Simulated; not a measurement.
```sh
dft run in.yaml --threads 2 --pin off --events-out ev --progress --plain --max-ram 5222MiB
```

```yaml
crystal:
  periodic: [false, false, false]
  atoms:
    - {symbol: C, position_ang: [-0.073901, -0.313541, -2.305260]}
    - {symbol: N, position_ang: [-0.040388, -0.180984, -1.168694]}
    - {symbol: H, position_ang: [-0.105087, -0.437066, -3.366596]}
    - {symbol: Se, position_ang: [0.415054, 1.130886, 4.480749]}
    - {symbol: H, position_ang: [0.224555, 0.650632, 3.106019]}
    - {symbol: H, position_ang: [-0.234962, -0.063176, 5.030793]}
basis:
  gaussian: {orbitals: "def2-TZVPPD.json"}
hamiltonian: {xc: r2scan, dispersion: d4}
```

Geometry: a pair of rigid molecules at a changed separation.

Describe the molecule in this file.

It has 6 atoms: 1 carbon, 3 hydrogen, 1 nitrogen and 1 selenium (CH₃NSe). Its SMILES string is `C#N.[SeH2]`. Judged by distances it falls into 2 fragments: CHN, H2Se. It has no ring. Among its groups: nitrile. All atoms lie on one plane. Coordination: 1 C linear; 1 Se bent.

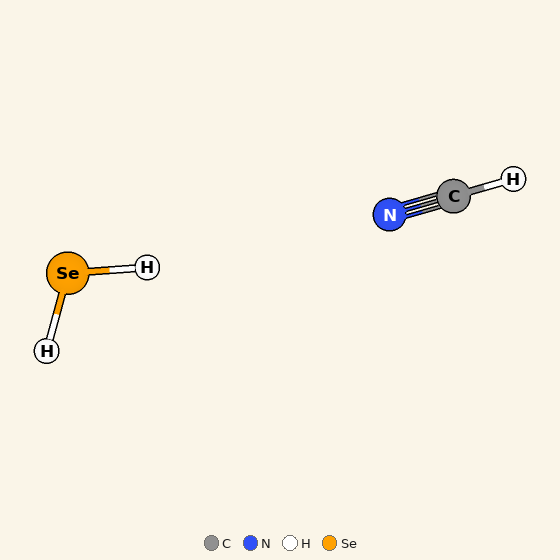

The r2SCAN-D4/def2-TZVPPD run behind this (6 atoms in its input) took 2.9 s on 2 threads of Intel Xeon Platinum 8559C. The host was shared, and the program was a development build.
